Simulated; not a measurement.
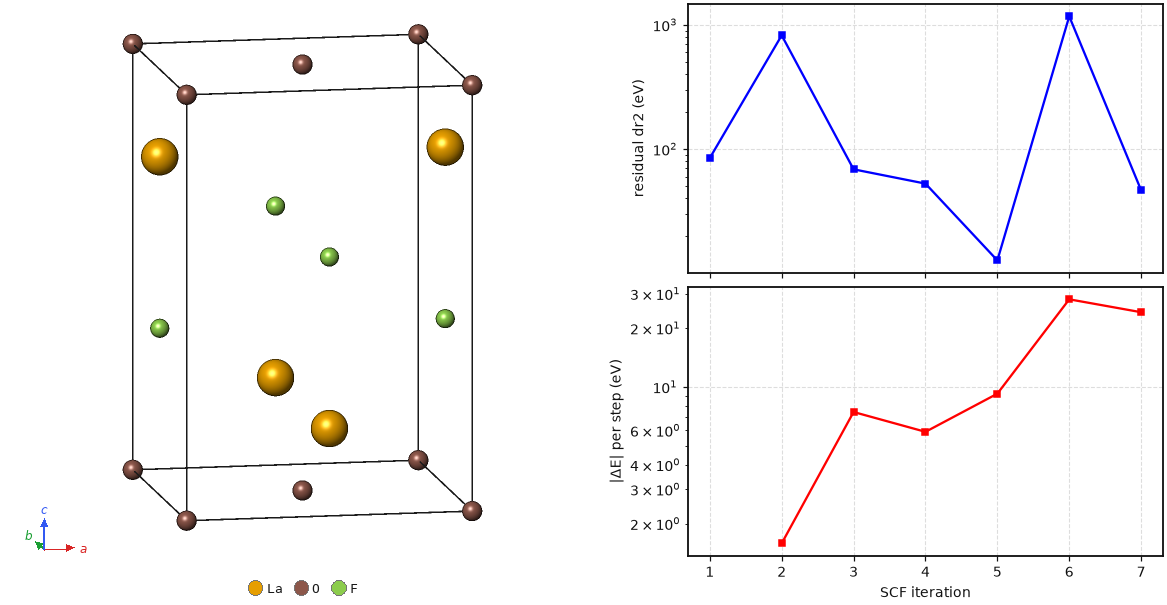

Beside the plot: the structure in its conventional cell.

The plot shows the SCF iterations of a calculation: density residual dr2, step-to-step change of the Harris–Foulkes energy.

LaOF (6 atoms in the cell), run with an electronic-structure code.

```
crystal:
  lattice:
    - [7.63504007, 0.0, 0.0]
    - [0.0, 7.63504007, 0.0]
    - [0.0, 0.0, 11.37324296]
  atoms:
    - { symbol: La, position: [0.5, 0.0, 0.2051379086] }
    - { symbol: La, position: [0.0, 0.5, 0.7948620914] }
    - { symbol: O, position: [0.0, 0.0, 0.0] }
    - { symbol: O, position: [0.5, 0.5, 0.0] }
    - { symbol: F, position: [0.5, 0.0, 0.6079495055] }
    - { symbol: F, position: [0.0, 0.5, 0.3920504945] }
basis:
  ecutwfc: 420
  ecutrho_ratio: 4
kpoints:
  mp_grid: { grid: [6, 6, 4] }
hamiltonian:
  xc: pbe
scf:
  occupations: { method: gaussian, width: 0.05 }
  max_iter: 60
output:
  forces: true
  stress: true
magnetization:
  noncollinear: true
  spin_orbit: true
```

Command:
```bash
dft run input.yaml --threads 4 --pin off --max-ram 8192MiB --backend cpu --events-out ev --progress --plain --runs-dir out
```

Was self-consistency reached?

Answer. It was still iterating, at step 7, when the time limit ended it. The residual wanders between about 13 and 1.2 × 10³ over the last 7 steps, with no lasting fall. From the first spectrum the program read the system as an insulator and chose the Resta preconditioner.

What is the residual at the start and at the end?

Answer. It starts near 80 and ends near 50 eV.

What lies behind the failure?

Answer. The input holds a fault, a lattice typed in bohr: crystal.lattice set to [[7.63504007, 0.0, 0.0], [0.0, 7.63504007, 0.0], [0.0, 0.0, 11.37324296]]. The plot doesn't show it to be the cause; the time allowed was short.

The run behind this (6 atoms in its input) was stopped at its time limit after 89 s of wall time on 4 threads of Arm Neoverse V1, with a peak memory of 3.6 GiB. The host was shared, so the time is rough. The program was a development build.
